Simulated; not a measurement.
**Single-point calculation of GeH₃Br (charge +1)**

System: GeH₃Br, charge +1, multiplicity 2.
Method: wB97M-V/aug-cc-pVDZ, UKS.

The run did not end well. The geometry is that of the parent species in another charge or spin state. The geometry comes from this level: PBE0-D4/def2-TZVP.

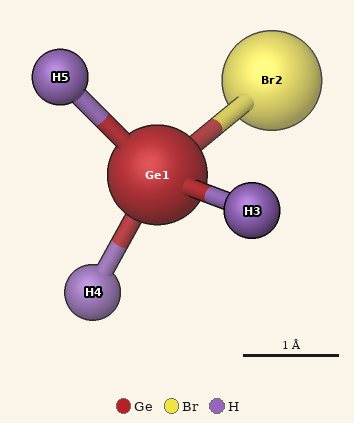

*The structure (ball-and-stick view, seen at a tilt; atoms are numbered from 1 in the order of the input). Sticks mark near contacts.*

The input:
```yaml
crystal:
  periodic: [false, false, false]
  atoms:
    - {symbol: Ge, position_ang: [0.139040, 0.013690, -0.129150]}
    - {symbol: Br, position_ang: [-1.548450, -0.152490, 1.438270]}
    - {symbol: H, position_ang: [0.128210, 1.452190, -0.655100]}
    - {symbol: H, position_ang: [-0.172230, -0.995930, -1.238090]}
    - {symbol: H, position_ang: [1.453450, -0.317450, 0.584070]}
basis:
  gaussian:
    orbitals: aug-cc-pVDZ
total_charge: 1
magnetization:
  spin_polarized: true
  initial_magnetization: 1
hamiltonian:
  xc: {name: wB97M-V}
accuracy: high
output: {orbitals: {seedname: orbitals}}
```

Machine: 1 thread of Arm Neoverse V1, 24 GiB of memory available, shared host.

Command:
```bash
dft run job.yaml --threads 1 --pin off --max-ram 3480MiB --events-out events.jsonl --progress --plain --runs-dir runs
```

What the program printed:
```
Functional definition: wB97M-V
  name "wB97M-V"
  parameter omega = 0.3/bohr
  parameter cx = 0.15
  parameter cx01 = 1.007
  parameter cx10 = 0.259
  parameter css00 = 0.443
  parameter css04 = -1.437
  parameter css10 = -4.535
  parameter css20 = -3.390
  parameter css43 = 4.278
  parameter cos00 = 1.000
  parameter cos10 = 1.358
  parameter cos20 = 2.924
  parameter cos21 = -8.812
  parameter cos60 = -1.390
  parameter cos61 = 9.142
  parameter b = 6.0
  parameter c = 0.01
  gx(w, u) = 1 - cx + cx01*u + cx10*w
  gss(w, u) = css00 + css04*u^4 + css10*w + css20*w^2 + css43*w^4*u^3
  gos(w, u) = cos00 + cos10*w + (cos20 + cos21*u)*w^2 + (cos60 + cos61*u)*w^6
  exchange = spin_sum(e_x_unif_sr(omega)*gx(b97_w, b97_u_x)) + cx*exact_x_sr(omega) + exact_x_lr(omega)
  correlation = spin_sum(e_c_pw_mod_same_spin*gss(b97_w, b97_u_same))
      + integral(e_c_pw_mod_opposite_spin*gos(b97_w_opposite, b97_u_opposite)) + vv10(b, c)
1967 factors; integrals over basis functions are off by at most 4.5e-9 eV
450 factors; integrals over basis functions are off by at most 1.8e-9 eV
mean field evaluation 1: about -126593.6803 eV, gradient 9.5e0 eV
mean field evaluation 2: about -126594.1614 eV, gradient 8.2e0 eV
mean field evaluation 4: about -126594.5974 eV, gradient 8.9e-1 eV
mean field evaluation 8: about -126594.6693 eV, gradient 2.1e-1 eV
mean field evaluation 16: about -126594.6722 eV, gradient 1.2e-3 eV
mean field evaluation 32: about -126594.6722 eV, gradient 3.3e-5 eV
```

What the run reported:

```csv
quantity,value
outcome,stopped at the time limit
wall time,6.6 min
peak memory,1.2 GiB
```

Diagnosis:

The run was cut off by its time limit, so the output is incomplete.
